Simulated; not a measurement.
# The 1T-SiS2 bilayer (AA) between two gates, part 3 of 3

Aim: screening and gap of the neutral 1T-SiS2 bilayer (AA) between oppositely charged gates.

Plane-wave DFT, PBE-D3(BJ), built-in PAW.

So far, gap along the path (eV): step 3 (gated layer, displacement field 0) 1.36; step 4 (displacement field 0.543 V/nm) 1.33; step 5 (displacement field 1.09 V/nm) 1.28; step 6 (displacement field 2.17 V/nm) 1.16; step 7 (displacement field 4.34 V/nm) 0.915.

**8. The series together**

This step: plane-wave DFT, PBE-D3(BJ), built-in PAW; response to a displacement field between two gates.

The potential behind each gate is read from every run and counted from the uncharged case.

Numbers from this step:

```
electrostatic distance between the gates : 11.18 Å
geometric distance between the gates     : 20.42 Å
```

Electron's potential behind the upper gate less behind the lower, less the value without field. Step of the electron's potential energy between the gates against displacement field D/eps0:

```
displacement field D/eps0 (V/nm)  step of the electron's potential energy between the gates (eV)
                            0.00                                                               0
                            0.54                                                           0.607
                            1.09                                                            1.21
                            2.17                                                            2.43
                            4.34                                                            4.85
```

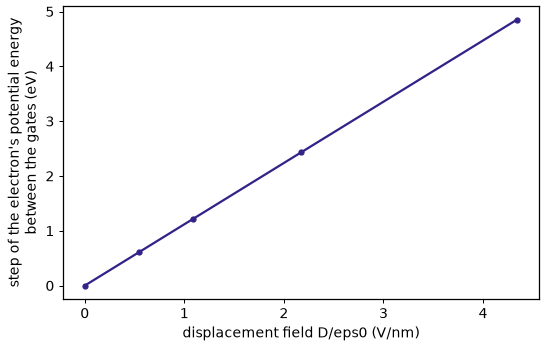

Step of the electron's potential energy between the gates against displacement field D/eps0.

The smaller of the gaps on the path and on the k-mesh, counted as 0 under 0.03 eV. Gap against displacement field D/eps0:

```
displacement field D/eps0 (V/nm)  gap (eV)
                            0.00      1.36
                            0.54      1.33
                            1.09      1.28
                            2.17      1.16
                            4.34     0.915
```

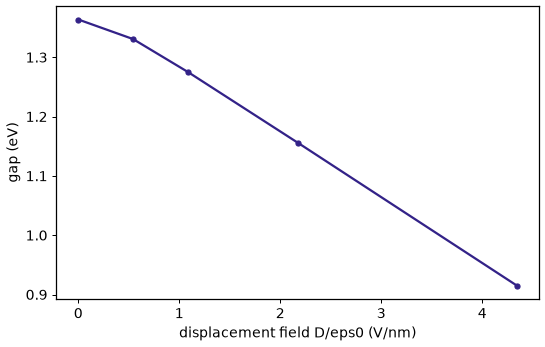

Gap against displacement field D/eps0.

By hand: 4.34 V/nm over the 20.42 Å between the sheets would give 8.87 V in vacuum; the run has 4.85 V, as over 11.18 Å.

**9. A changed input**

This step: plane-wave DFT, PBE-D3(BJ), built-in PAW.

A run with a changed input: it repeats the earlier run at 0.543 V/nm with scf.mixing.algorithm to broyden, scf.mixing.beta to 0.05, scf.mixing.ndim to 2, scf.occupations.method from fermi_dirac to tetrahedron and scf.occupations.width from 0.05 removed.

Input file input.yaml:

```yaml
crystal:
  lattice:
    - [3.2701054127, 0.0, 0.0]
    - [-1.6350527064, 2.8319943605, 0.0]
    - [0.0, 0.0, 45.0174330601]
  atoms:
    - { symbol: S, position: [0.6666666667, 0.3333333333, 0.4065091845] }
    - { symbol: Si, position: [0.0, 0.0, 0.4359510184] }
    - { symbol: S, position: [0.3333333333, 0.6666666667, 0.4653449365] }
    - { symbol: S, position: [0.6666666667, 0.3333333333, 0.5346550635] }
    - { symbol: Si, position: [0.0, 0.0, 0.5640489816] }
    - { symbol: S, position: [0.3333333333, 0.6666666667, 0.5934908155] }
  periodic: [true, true, false]
  symmetry: { detect: true }
kpoints:
  mp_grid: { grid: [24, 24, 1] }
  band_path:
    path: [[0, 0, 0], [0.5, 0, 0], [0.33333333, 0.33333333, 0], [0, 0, 0]]
    npoints: 16
hamiltonian:
  xc: pbe
  dispersion: d3bj
scf:
  occupations: { method: tetrahedron }
  convergence: { dr2_threshold: 1.0e-10 }
  mixing: { algorithm: broyden, beta: 0.05, ndim: 2 }
output:
  forces: true
  eigenvalues: true
  write_potential: true
  write_density: true
  volumetric_format: npy
external_charges:
  - { charge: 0, barrier: 10, axis: 3, height: 31.217, sigma: 0.25 }
  - { charge: -0.002778, axis: 3, height: 32.717, sigma: 0.5 }
  - { charge: 0, barrier: 10, axis: 3, height: 13.8, sigma: 0.25 }
  - { charge: 0.002778, axis: 3, height: 12.3, sigma: 0.5 }
```

Started as:

```console
$ dft run input.yaml --threads 2 --pin off --max-ram 3072MiB --backend cpu --events-out ev --progress --plain --runs-dir out
```

Numbers of over 12 decimals in the logs are rounded to 6 here.

Output:

```text
Warning: output.forces, output.stress, relax.cell or npt_langevin: where a Kohn–Sham band that disperses or a degenerate level is filled in part under the method tetrahedron, the forces or the stress that this run publishes need not agree with its energy (scf.occupations.method in the input reference, under Limitations); prefer a smearing scheme for the forces or the stress
[...]
Crystal: 6 atoms, lattice volume = 416.903 Å³
Basis set: ecut = 420 eV, 8323 PW (Γ), exchange–correlation on 48×48×640 points (8 copies of the dense FFT grid, shifted against one another)
Bands: 22, of which v1, the nominal top of the filled ones, is band 16 counted from 1 (15 counted from 0)
Symmetry: 6 space group operations
k-points: 61 of 576 (time reversal used)
[...]
SCF iter   1: F=—  HF=-4885.450867 eV  |F-HF|=—  |Δ(HF+E_count)|=         —  Δρ=2.24e-2  dr2=2.00e0  ethr=3.10e-3  ⟨swp⟩=17.4  Hψ=15895  notcnv=0
[...]
SCF iter  54: F=-4884.916593 eV  HF=-4884.916593 eV  |F-HF|=2.73e-11  |Δ(HF+E_count)|=  2.18e-11  Δρ=1.48e-7  dr2=7.93e-11  ethr=1.00e-12  ⟨swp⟩=16.3  Hψ=13573  notcnv=0
SCF 1 converged in 54 iterations: F = -4884.916593 eV  dr2 = 7.93e-11
[...]
SCF converged after 54 iterations
Stability not checked: this state was not tested for a lower state beside it, because cold or Methfessel-Paxton smearing, or corrected tetrahedra, fill the levels in a way that the test cannot read (fill_not_monotonic; see scf.lower_state_search)
Free energy (F): -4884.916593 eV
[...]
Internal energy: -4884.916593 eV  (E = F + TS)
E sigma→0 (E₀):  -4884.916593 eV
Fermi energy:    -6.360567 eV
[...]
--- Forces (eV/Å), atoms and charges each counted from 1 ---
  atom   1  S      0.00000000    -0.00000000    -0.00618929
  atom   2  Si    -0.00000000     0.00000000     0.01569822
  atom   3  S     -0.00000000     0.00000000    -0.00949360
  atom   4  S      0.00000000    -0.00000000    -0.00573331
  atom   5  Si     0.00000000    -0.00000000     0.01536485
  atom   6  S     -0.00000000     0.00000000    -0.00962363
  external charge   1     0.00000000     0.00000000     0.00018536
  external charge   2     0.00000000     0.00000000    -0.00007540
  external charge   3     0.00000000     0.00000000    -0.00021016
  external charge   4     0.00000000     0.00000000     0.00007539
  max |Σ_I F_I| component, the external charges' with the atoms': 1.57e-6 eV/Å
--- Band table (eV; the first three rows and the last of 61) ---
  k-point 0: bands = [... 12 lower, -6.7877, -6.7877, -6.7271, -6.7271, -2.4397, -2.1438, -1.7954, -1.7271, ... 2 higher]
  k-point 1: bands = [... 12 lower, -6.7639, -6.6961, -6.6197, -6.5532, -2.3136, -2.0748, -1.6493, -1.5819, ... 2 higher]
  k-point 2: bands = [... 12 lower, -6.9953, -6.8863, -6.4882, -6.4177, -2.1505, -2.0715, -1.4106, -1.2840, ... 2 higher]
  k-point 60: bands = [... 12 lower, -7.7700, -7.7681, -7.3298, -7.3156, -3.5814, -3.0041, -0.3021, -0.2880, ... 2 higher]
```

Wall time 3 min (2 threads of Arm Neoverse N1, shared host); peak memory 0.82 GiB.

Numbers from this step:

- gap on the k-mesh: 1.331 eV
- gap along the path: 1.331 eV
- smallest direct gap along the path: 1.949 eV
- gap, the smaller of path and mesh: 1.331 eV
- potential beyond the upper barrier and gate, less the barrier, from the Fermi level: 6.664 eV

Electronic bands along the path, in eV, zero at the Fermi level:

```
point  band 13  band 14  band 15  band 16  band 17  band 18  band 19  band 20
    Γ    -0.43    -0.43    -0.37    -0.37     3.92     4.22     4.57     4.63
    M    -1.27    -1.14    -0.74    -0.62     1.33     1.40     4.90     5.01
    K    -1.41    -1.41    -0.97    -0.95     2.78     3.36     6.06     6.07
    Γ    -0.43    -0.43    -0.37    -0.37     3.92     4.22     4.57     4.63
```

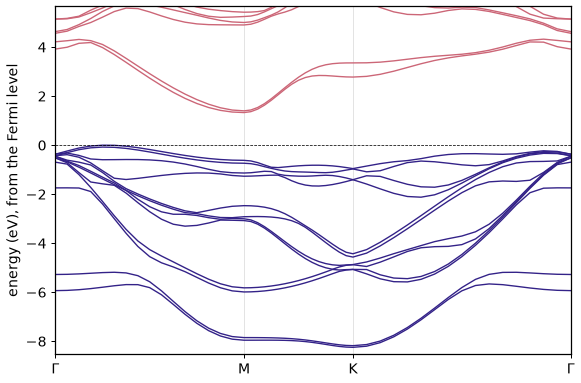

Electronic bands along the path; lines of filled and empty bands in two colours.

```
                                                                                quantity  this run  earlier run  difference
                                                                 gap along the path (eV)     1.331        1.331     2.2e-16
                                                 smallest direct gap along the path (eV)     1.949        1.949      1.0e-6
potential beyond the upper barrier and gate, less the barrier, from the Fermi level (eV)     6.664        5.976        0.69
```

What moves beyond 0.01 in its unit (for the dipole 0.5 % and 5e-5 e·Å): potential beyond the upper barrier and gate, less the barrier, from the Fermi level (+0.689 eV).

**10. Outcome**

```json
{"gap with uncharged gates": "1.36 eV", "electrostatic distance between the gates": "11.2 Å", "geometric distance between the gates": "20.4 Å", "gap at 4.34 V/nm": "0.915 eV"}
```

The gap goes from 1.36 to 0.92 eV at 4.3 V/nm. The layers screen the field: the voltage is that of a vacuum gap 9.2 Å narrower than the real distance. The gates are charged sheets behind model barriers, not atoms. Gaps are the smaller of those on the path and on the mesh; band edges between these points would make them smaller still.

[Logs are printed without paths, hosts, clocks, repeated set-up lines and the standing remarks that a program may print on its own settings, such as how far it seeks lower states.]

[Hosts, paths, dates, database ids (printed as entryN), source tags and the programs' standing remarks are cut or masked in the printed files.]

[Maps of the electrostatic potential energy from the program leave out the sawtooth potential of an applied field or a dipole correction, so their vacuum need not be flat; planar profiles and work functions include it.]
